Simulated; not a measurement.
**CH$_{4}$AlFSe (SMILES C[Se][AlH][F]): density, localisation and related maps**

Input

```
crystal:
  periodic: [false, false, false]
  atoms:
    - {symbol: C, position_ang: [-0.130863, -2.654565, 1.545748]}
    - {symbol: Al, position_ang: [1.255507, -1.815966, -1.256792]}
    - {symbol: F, position_ang: [2.251722, -3.063113, -0.731906]}
    - {symbol: Se, position_ang: [-0.505598, -1.297025, 0.127809]}
    - {symbol: H, position_ang: [0.024328, -2.119335, 2.479153]}
    - {symbol: H, position_ang: [0.752750, -3.230885, 1.285994]}
    - {symbol: H, position_ang: [-1.000721, -3.302668, 1.617172]}
    - {symbol: H, position_ang: [1.567079, -1.097975, -2.613206]}
basis:
  gaussian:
    orbitals: def2-TZVPD
hamiltonian:
  xc: {name: PBE0}
output: {forces: true, orbitals: {seedname: orbitals}}
```

Launched as:

```sh
dft run input.yaml --threads 2 --pin off --max-ram 4350MiB --events-out events.jsonl --progress --plain --runs-dir runs
```

Geometry: B3LYP-D3(BJ)/6-311G**.

The calculation used isolated molecule in a Gaussian basis; Kohn-Sham density functional theory, functional PBE0.

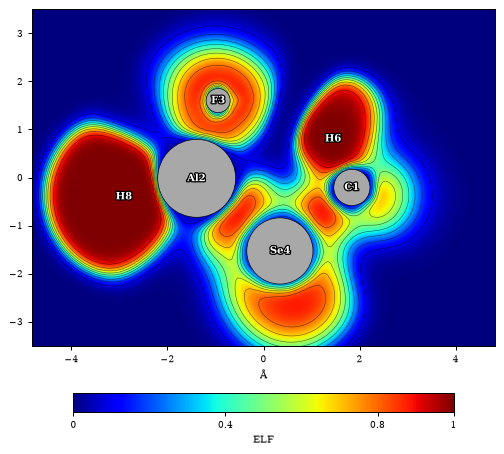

Figure 1. Electron localisation function on the plane of atoms F3, Al2 and H8. Grey discs cover the atomic cores.

Question: Read the bonding off the picture.

Answer: The plane passes through C, Al, F, Se and H nuclei.
Al–F (1.68 Å): the ELF peaks at about 0.85 in the valence shell of F, 0.5 Å from its nucleus, and is about 0.35 at the midpoint.
C–Se (2.00 Å): the ELF peaks at about 0.90 between the atoms; a covalent bond.
Al–Se (2.30 Å): the ELF peaks at about 0.90 between the atoms (a shared but strongly polarised pair).
C–H (1.09 Å): the ELF climbs to about 1 towards the hydrogen, as it does in any bond to H (an ordinary covalent bond to hydrogen).
Al–H (1.57 Å): the ELF climbs to about 1 towards the hydrogen.
The ELF also peaks beside Se4 and F3, away from the bonds: lone-pair regions.

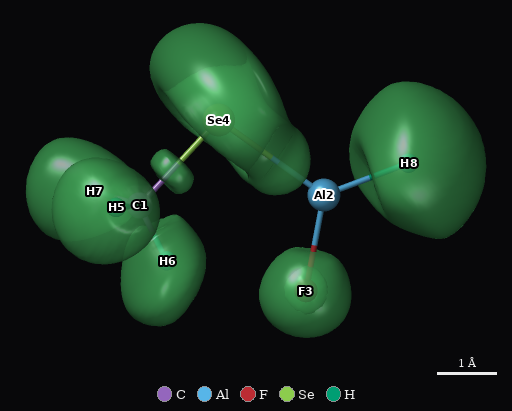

Figure 2. Isosurface of the electron localisation function at 0.75 (green), seen at a tilt. Only the valence region is drawn (cores and ρ < 0.01 e/Å³ removed).

Question: Describe the localisation domains.

Answer: The ELF exceeds this value in one region between bonded C–Se atoms (shared pairs), four regions around hydrogen nuclei, one region on Se in which the atom's valence shell and bonds are merged and one region wrapped around F (its valence shell).

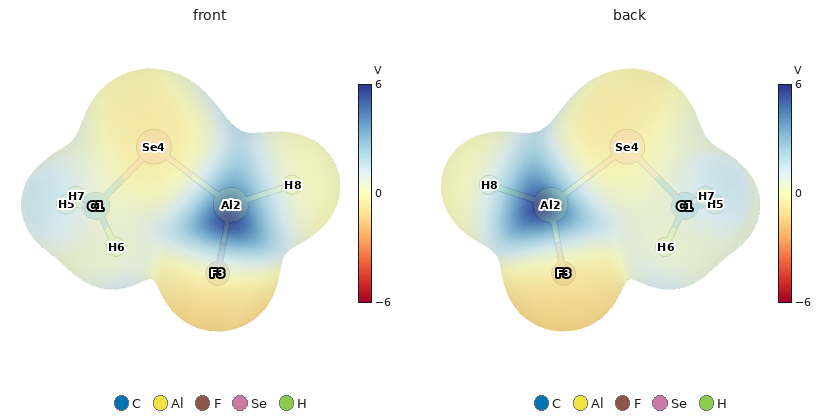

Figure 3. The electrostatic potential painted on the density surface at 0.004 e/bohr³, seen from the front and from behind; the colour scale runs from red (negative) to blue (positive).

Question: Describe the electrostatic potential map.

Answer: The most negative region (about −1.3 V, or −30 kcal/mol for a unit charge) lies over F3, the most positive (about +5.4 V, or +125 kcal/mol for a unit charge) over Al2.

Cost: the run behind this (8 atoms in its input) took 8.1 s of wall time on 2 threads of Arm Neoverse V2. The host was shared, so the time is rough. The program was a development build.
